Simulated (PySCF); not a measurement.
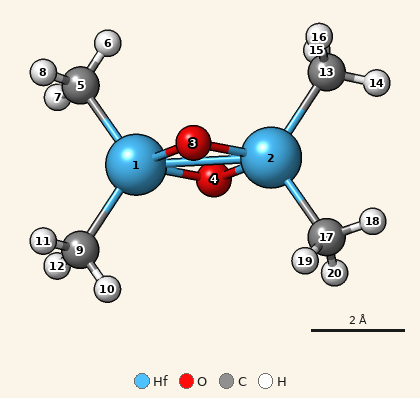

Figure 1. The structure as given in the input (ball-and-stick view, seen at a tilt; atoms are numbered from 1 in the order of the input). Sticks mark near contacts. Bond lengths as drawn: C–H 1.10 to 1.11 Å, C–Hf 2.24 Å, Hf–Hf 2.97 Å and Hf–O 1.97 Å.

# C4H12Hf2O2: single-point calculation

- system: C4H12Hf2O2 (Hf2(O)2(CH3)4)
- method: RKS PBE0, Hf def2-SVP with ECP60, O def2-SVP, C def2-SVP, H def2-SVP; non-relativistic Hamiltonian with a scalar-relativistic core potential; density fitting (PySCF 2.14.0)

It belongs to a series of runs on one base structure; here: guess = smeared.

The program's output
```
init E= -405.686205475286
  HOMO = -0.262538622604628  LUMO = -0.0418062634367684  gap/eV = 6.00643
cycle= 1 E= -405.727980864917  delta_E= -0.0418  |g|= 0.0257  |ddm|= 0.208
  HOMO = -0.260923588222721  LUMO = -0.0433800146322577  gap/eV = 5.91966
cycle= 2 E= -405.727835499165  delta_E= 0.000145  |g|= 0.0353  |ddm|= 0.0707
  HOMO = -0.262297714909481  LUMO = -0.0417537804270336  gap/eV = 6.00131
cycle= 3 E= -405.728184540979  delta_E= -0.000349  |g|= 0.00124  |ddm|= 0.0382
  HOMO = -0.26235446143209  LUMO = -0.0416344277969839  gap/eV = 6.00610
cycle= 4 E= -405.728184691067  delta_E= -1.5e-07  |g|= 0.000909  |ddm|= 0.00194
  HOMO = -0.262352460293663  LUMO = -0.0416102626399599  gap/eV = 6.00670
cycle= 5 E= -405.728184819535  delta_E= -1.28e-07  |g|= 0.000462  |ddm|= 0.00092
  HOMO = -0.262350771491053  LUMO = -0.0416123806665205  gap/eV = 6.00660
cycle= 6 E= -405.728184862082  delta_E= -4.25e-08  |g|= 5.2e-05  |ddm|= 0.000333
  HOMO = -0.262355486517855  LUMO = -0.0416164094730818  gap/eV = 6.00662
cycle= 7 E= -405.728184862749  delta_E= -6.67e-10  |g|= 1.01e-05  |ddm|= 9.7e-05
  HOMO = -0.262353106255761  LUMO = -0.0416135201355425  gap/eV = 6.00663
Extra cycle  E= -405.728184862758  delta_E= -9.21e-12  |g|= 9.04e-06  |ddm|= 3.52e-05
converged SCF energy = -405.728184862758
```

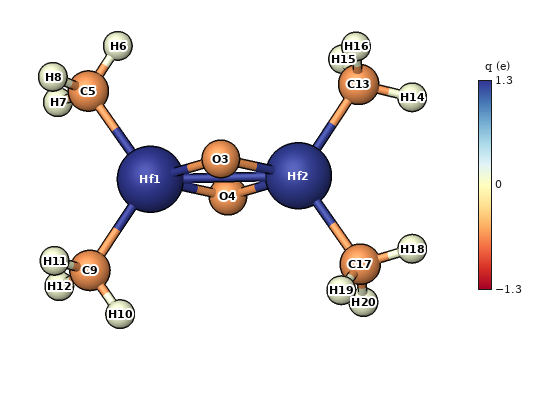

Figure 2. Mulliken charges, as the colour of each atom (ball-and-stick view, seen at a tilt; atoms are numbered from 1 in the order of the input). By element: Hf +1.25 to +1.27, O −0.60, C −0.60 and H +0.09 e.

This output came from the following input.

The input
```python
mol = gto.M(atom='''
Hf     0.00000    -0.00000     1.48406
Hf    -0.00000     0.00000    -1.48346
O      1.29401     0.00665     0.00096
O     -1.29401    -0.00665     0.00096
C     -0.00932     1.87464     2.71161
H     -0.01167     2.80277     2.11340
H     -0.89678     1.91994     3.37209
H      0.87592     1.92615     3.37464
C      0.00932    -1.87464     2.71161
H      0.01167    -2.80277     2.11340
H      0.89678    -1.91994     3.37209
H     -0.87592    -1.92615     3.37464
C     -0.00191     1.87720    -2.70751
H     -0.24858     1.65401    -3.76387
H     -0.73432     2.62840    -2.36075
H      0.98412     2.37833    -2.71184
C      0.00191    -1.87720    -2.70751
H      0.24858    -1.65401    -3.76387
H      0.73432    -2.62840    -2.36075
H     -0.98412    -2.37833    -2.71184''',
    basis={'Hf': 'def2-SVP', 'O': 'def2-SVP', 'C': 'def2-SVP', 'H': 'def2-SVP'},
    ecp={'Hf': 'def2-SVP'},
    charge=0, spin=0)
mf = dft.RKS(mol, xc='PBE0')
mf.grids.atom_grid = (50, 194)  # f atoms: at least (60, 302), unpruned
mf = mf.density_fit()  # Hf def2-universal-JKFIT, O def2-universal-JKFIT, C def2-universal-JKFIT, H def2-universal-JKFIT
mf.conv_tol = 1e-08; mf.max_cycle = 55
mf.kernel(dm0)
```

The script is an equivalent of the set-up of the self-consistent field. The run itself was carried out by a driver, which started from the orbitals of the step before it where there was one and computed the further properties.

Launch command:
```bash
OMP_NUM_THREADS=4 python <driver script>
```

Key numbers

| quantity | value |
| --- | --- |
| outcome | converged |
| total energy | −405.728185 hartree |
| HOMO | −7.14 eV |
| LUMO | −1.13 eV |
| largest force (length of the vector) | 0.012 eV/Å |
| dipole moment | 0.02 D |
| hardware | 4 threads of Arm Neoverse V1, 24 GiB of memory available, shared host |
| wall time | 20 s (CPU time 82 s) |
| peak memory | 6.3 GiB |

Settings chosen away from the usual ones: guess = smeared.
